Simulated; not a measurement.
# Infrared and Raman spectrum of LiBr from first principles

LiBr (space group F4̄3m, No. 216), with a = 5.807 Å. The modes were computed with PBEsol by linear response, at the computed lattice constants. Each line is drawn with a width of 10 cm⁻¹, chosen for the plot; the lines are those of transverse modes, and the longitudinal ones of polar modes lie higher.

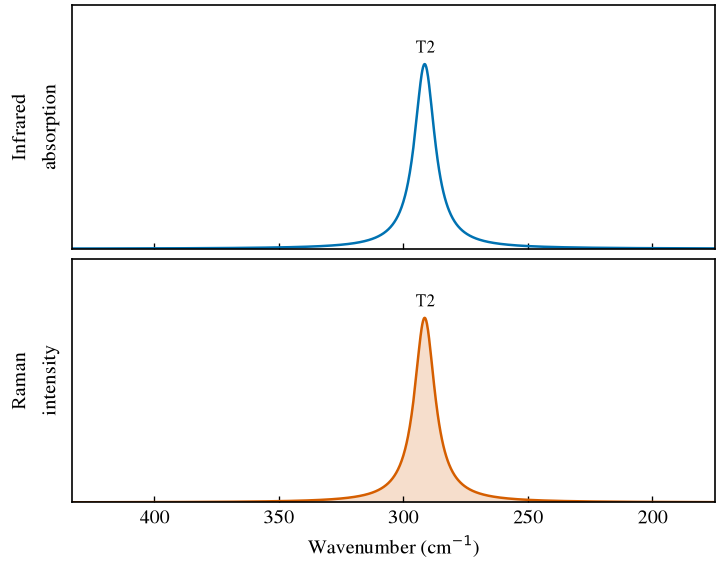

With two atoms in the primitive cell there are 3 optical modes. The two transverse ones lie at 291.4 cm⁻¹; the longitudinal one is lifted by its electric field. The crystal lacks a centre of inversion, which lets a mode appear in both spectra: 291 cm⁻¹. The vibrations raise the dielectric constant from 2.84 (electrons alone) to 4.76. By the Lyddane–Sachs–Teller relation the longitudinal partner of the single infrared mode then lies at 377 cm⁻¹.

This is a hypothetical crystal: its structure was drawn up for calculations, not measured.

Cost of the run (DFPT phonons and Raman tensors, PBEsol, LiBr, 2 atoms, k-mesh 8×8×8, cutoff 420 eV): 26 s of wall time on 4 threads of Arm Neoverse V2, shared host.
